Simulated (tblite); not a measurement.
# Run report: C3H6B2, geometry relaxation

- system: C3H6B2, SMILES BBC1=CC1
- method: GFN2-xTB, R-SCC (tblite 0.8.0)

The geometry comes from this level: GFN2-xTB.

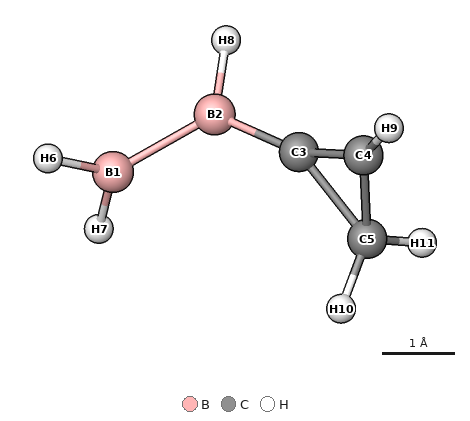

Figure 1. The starting structure (ball-and-stick view, seen at a tilt; atoms are numbered from 1 in the order of the input).

Input (script.py):
```python
"""GFN2-xTB geometry optimisation"""
import json
import numpy as np
from tblite.interface import Calculator
from rdkit import Chem
from scipy.optimize import minimize

mol = Chem.MolFromMolFile("molecule.sdf", removeHs=False, sanitize=False)
symbols = [a.GetSymbol() for a in mol.GetAtoms()]
numbers = np.array([a.GetAtomicNum() for a in mol.GetAtoms()])
positions = mol.GetConformer().GetPositions() / 0.529177210903

tb = Calculator("GFN2-xTB", numbers, positions, charge=0, uhf=0)
tb.set("verbosity", 0)
tb.set("accuracy", 0.1)
last, frames, energies, grads = [None], [], [], []

def fun(x):
    tb.update(x.reshape(-1, 3))
    last[0] = tb.singlepoint(last[0])
    return float(last[0].get('energy')), last[0].get('gradient').ravel()

def show(x):
    e, g = fun(x)
    frames.append(x.reshape(-1, 3).tolist())
    energies.append(e)
    grads.append(g.reshape(-1, 3).tolist())
    print(f"{len(energies) - 1:4d} {e:16.9f} {np.abs(g).max():12.3e} {np.linalg.norm(g):12.3e}")

print("step      energy/Eh       max grad     grad norm")
show(positions.ravel())
opt = minimize(fun, positions.ravel(), jac=True, method="BFGS", callback=show, options={"gtol": 0.0001, "maxiter": 500})
print("converged:", opt.success, "-", opt.message)
fun(opt.x)
sp = last[0]
final = opt.x.reshape(-1, 3)
print("final geometry (angstrom)")
for s, p in zip(symbols, final * 0.529177210903):
    print(f"{s:<2} {p[0]:12.6f} {p[1]:12.6f} {p[2]:12.6f}")
print(f"Energy: {sp.get('energy') * 627.5095:.8f} kcal/mol")
eps = np.atleast_2d(sp.get("orbital-energies")) * 27.211386
occ = np.atleast_2d(sp.get("orbital-occupations"))
filled = occ.sum(axis=0) if eps.shape[0] == 1 else occ[0]
homo = np.nonzero(filled > 0.5)[0].max()
print("  MO   occupation   energy/eV")
for i in range(max(0, homo - 4), min(eps.shape[1], homo + 5)):
    print(f"{i + 1:4d} {filled[i]:10.4f} {eps[0, i]:12.4f}")
mu = sp.get("dipole") * 2.541746
print(f"Dipole moment: {np.linalg.norm(mu):.4f} D, components " + " ".join(f"{c:.4f}" for c in mu))
q = sp.get("charges")
print("Charges:", " ".join(f"{s}{i + 1}={c:+.4f}" for i, (s, c) in enumerate(zip(symbols, q))))
out = {k: np.asarray(sp.get(k)).tolist() for k in ("energy", "gradient", "charges", "dipole", "orbital-energies", "orbital-occupations")}
out.update(symbols=symbols, positions=(positions * 0.529177210903).tolist(), final=final.tolist(), frames=frames, step_energies=energies, grads=grads, success=bool(opt.success))
json.dump(out, open("results.json", "w"))
```

File molecule.sdf:
```

     RDKit          3D

 11 11  0  0  0  0  0  0  0  0999 V2000
   -0.2384    2.0069   -0.8265 B   0  0  0  0  0  0  0  0  0  0  0  0
   -0.8405    0.4953   -0.7363 B   0  0  0  0  0  0  0  0  0  0  0  0
   -0.1042   -0.6398   -0.0783 C   0  0  0  0  0  0  0  0  0  0  0  0
    0.5378   -1.7798    0.0107 C   0  0  0  0  0  0  0  0  0  0  0  0
    0.4712   -1.0412    1.2879 C   0  0  0  0  0  0  0  0  0  0  0  0
    0.3804    2.3960   -1.7443 H   0  0  0  0  0  0  0  0  0  0  0  0
   -0.4227    2.7996    0.0188 H   0  0  0  0  0  0  0  0  0  0  0  0
   -1.8997    0.2375   -1.1854 H   0  0  0  0  0  0  0  0  0  0  0  0
    1.0022   -2.5978   -0.4821 H   0  0  0  0  0  0  0  0  0  0  0  0
    1.3510   -0.5386    1.6817 H   0  0  0  0  0  0  0  0  0  0  0  0
   -0.2371   -1.3380    2.0537 H   0  0  0  0  0  0  0  0  0  0  0  0
  2  1  1  0
  3  2  1  0
  4  3  2  0
  5  4  1  0
  5  3  1  0
  6  1  1  0
  7  1  1  0
  8  2  1  0
  9  4  1  0
 10  5  1  0
 11  5  1  0
M  END
$$$$
```

Hardware: 1 thread of Arm Neoverse V1, 24 GiB of memory available, shared host.

Launched with:
```bash
python script.py
```

Log:
```
step      energy/Eh       max grad     grad norm
   0    -11.814233308    4.278e-04    5.673e-04
   1    -11.814233601    3.576e-04    4.777e-04
   2    -11.814234094    2.297e-04    3.503e-04
   3    -11.814234593    1.126e-04    2.552e-04
   4    -11.814234640    8.307e-05    1.754e-04
converged: True - Optimization terminated successfully.
final geometry (angstrom)
B     -0.238301     2.006940    -0.826165
B     -0.839898     0.494864    -0.738224
C     -0.104660    -0.639789    -0.078117
C      0.537789    -1.779514     0.010725
C      0.471077    -1.040953     1.287918
H      0.380165     2.395653    -1.744065
H     -0.422524     2.800103     0.018780
H     -1.899982     0.237424    -1.184528
H      1.002331    -2.597316    -0.481963
H      1.350967    -0.539092     1.681810
H     -0.236964    -1.338220     2.053728
Energy: -7413.54447184 kcal/mol
  MO   occupation   energy/eV
   8     2.0000     -11.8999
   9     2.0000     -11.6087
  10     2.0000     -10.8649
  11     2.0000     -10.7651
  12     2.0000      -9.9174
  13     0.0000      -6.9487
  14     0.0000      -6.7363
  15     0.0000      -4.9586
  16     0.0000      -0.1926
Dipole moment: 0.2230 D, components 0.0640 -0.0068 -0.2135
Charges: B1=+0.1729 B2=+0.1578 C3=-0.0607 C4=-0.0462 C5=-0.0544 H6=-0.0833 H7=-0.0798 H8=-0.0671 H9=+0.0418 H10=+0.0040 H11=+0.0149
```

Trajectory as extended XYZ (Å, eV, eV/Å), 5 frames, from step=0 to step=4:
```
11
Properties=species:S:1:pos:R:3:forces:R:3 step=0 energy=-321.48167
B    -0.2384    2.0069   -0.8265    0.0018   0.0021   0.0035
B    -0.8405    0.4953   -0.7363    0.0033  -0.0051  -0.0220
C    -0.1042   -0.6398   -0.0783   -0.0038  -0.0023   0.0040
C     0.5378   -1.7798    0.0107    0.0000   0.0026  -0.0009
C     0.4712   -1.0412    1.2879    0.0018   0.0046   0.0006
H     0.3804    2.3960   -1.7443   -0.0032  -0.0040   0.0032
H    -0.4227    2.7996    0.0188    0.0016   0.0050  -0.0004
H    -1.8997    0.2375   -1.1854   -0.0002   0.0000   0.0097
H     1.0022   -2.5978   -0.4821    0.0005   0.0054   0.0019
H     1.3510   -0.5386    1.6817   -0.0027  -0.0062   0.0000
H    -0.2371   -1.3380    2.0537    0.0010  -0.0020   0.0003
11
Properties=species:S:1:pos:R:3:forces:R:3 step=1 energy=-321.48167
B    -0.2384    2.0069   -0.8265    0.0010   0.0007   0.0032
B    -0.8405    0.4953   -0.7365    0.0052  -0.0045  -0.0184
C    -0.1042   -0.6398   -0.0783   -0.0046   0.0004   0.0022
C     0.5378   -1.7798    0.0107    0.0003   0.0021   0.0002
C     0.4712   -1.0412    1.2879   -0.0008   0.0025   0.0002
H     0.3804    2.3960   -1.7443   -0.0025  -0.0034   0.0024
H    -0.4227    2.7997    0.0188    0.0015   0.0047  -0.0002
H    -1.8997    0.2375   -1.1853   -0.0019  -0.0005   0.0082
H     1.0022   -2.5977   -0.4821    0.0009   0.0044   0.0014
H     1.3510   -0.5387    1.6817   -0.0006  -0.0047   0.0008
H    -0.2371   -1.3380    2.0537    0.0014  -0.0018   0.0000
11
Properties=species:S:1:pos:R:3:forces:R:3 step=2 energy=-321.48169
B    -0.2384    2.0069   -0.8264    0.0001  -0.0010   0.0024
B    -0.8403    0.4951   -0.7370    0.0064  -0.0024  -0.0118
C    -0.1044   -0.6398   -0.0782   -0.0033   0.0008   0.0000
C     0.5378   -1.7797    0.0107   -0.0008   0.0035   0.0014
C     0.4712   -1.0411    1.2879   -0.0032   0.0001  -0.0006
H     0.3803    2.3959   -1.7442   -0.0010  -0.0021   0.0010
H    -0.4226    2.7998    0.0188    0.0013   0.0037   0.0000
H    -1.8997    0.2375   -1.1851   -0.0040  -0.0011   0.0055
H     1.0022   -2.5976   -0.4820    0.0017   0.0027   0.0004
H     1.3510   -0.5388    1.6817    0.0016  -0.0025   0.0016
H    -0.2371   -1.3381    2.0537    0.0012  -0.0017   0.0002
11
Properties=species:S:1:pos:R:3:forces:R:3 step=3 energy=-321.48170
B    -0.2383    2.0070   -0.8262   -0.0010  -0.0028   0.0000
B    -0.8400    0.4949   -0.7381    0.0050   0.0012   0.0013
C    -0.1046   -0.6398   -0.0781   -0.0020   0.0045  -0.0046
C     0.5378   -1.7795    0.0107    0.0004  -0.0011   0.0004
C     0.4711   -1.0410    1.2879   -0.0041  -0.0019   0.0008
H     0.3802    2.3957   -1.7441    0.0015   0.0005  -0.0013
H    -0.4225    2.8001    0.0188    0.0009   0.0009  -0.0001
H    -1.8999    0.2374   -1.1846   -0.0058  -0.0019   0.0006
H     1.0023   -2.5974   -0.4820    0.0018   0.0016  -0.0001
H     1.3509   -0.5391    1.6818    0.0033   0.0006   0.0020
H    -0.2370   -1.3382    2.0537   -0.0001  -0.0017   0.0010
11
Properties=species:S:1:pos:R:3:forces:R:3 step=4 energy=-321.48170
B    -0.2383    2.0069   -0.8262   -0.0004  -0.0016  -0.0006
B    -0.8399    0.4949   -0.7382    0.0019   0.0016   0.0014
C    -0.1047   -0.6398   -0.0781    0.0011   0.0001  -0.0029
C     0.5378   -1.7795    0.0107   -0.0017   0.0023   0.0009
C     0.4711   -1.0410    1.2879   -0.0026  -0.0013  -0.0004
H     0.3802    2.3956   -1.7441    0.0014   0.0005  -0.0011
H    -0.4225    2.8001    0.0188    0.0009   0.0003  -0.0004
H    -1.9000    0.2374   -1.1845   -0.0043  -0.0014   0.0007
H     1.0023   -2.5973   -0.4820    0.0022   0.0010  -0.0006
H     1.3510   -0.5391    1.6818    0.0021   0.0001   0.0016
H    -0.2370   -1.3382    2.0537   -0.0006  -0.0017   0.0012
```

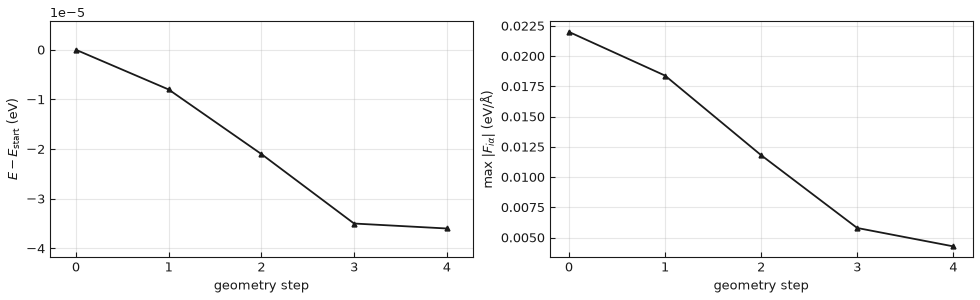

Figure 2. Progress of the relaxation, step by step (steps are counted from 0). After 4 geometry steps the energy has fallen by next to nothing (0.0 eV). The largest force component goes from 0.022 to 0.0043 eV/Å. No atom moves by more than 0.005 Å after the best rigid fit.

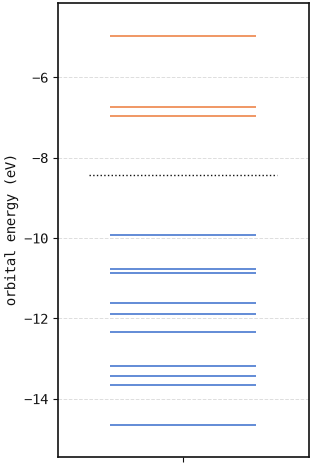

Figure 3. Orbital energies near the frontier; the dotted line parts filled from empty levels, and levels within 0.02 eV of each other stand side by side. Highest filled −9.92 eV, lowest empty −6.95 eV, 2.97 eV apart.

Summary:

| quantity | value |
| --- | --- |
| outcome | converged |
| total energy | −11.814235 hartree |
| basis functions | 26 |
| largest force | 0.005 eV/Å |
| HOMO | −9.92 eV |
| LUMO | −6.95 eV |
| dipole moment | 0.22 D |
| wall time | 0.71 s |
| peak memory | 0.11 GiB |
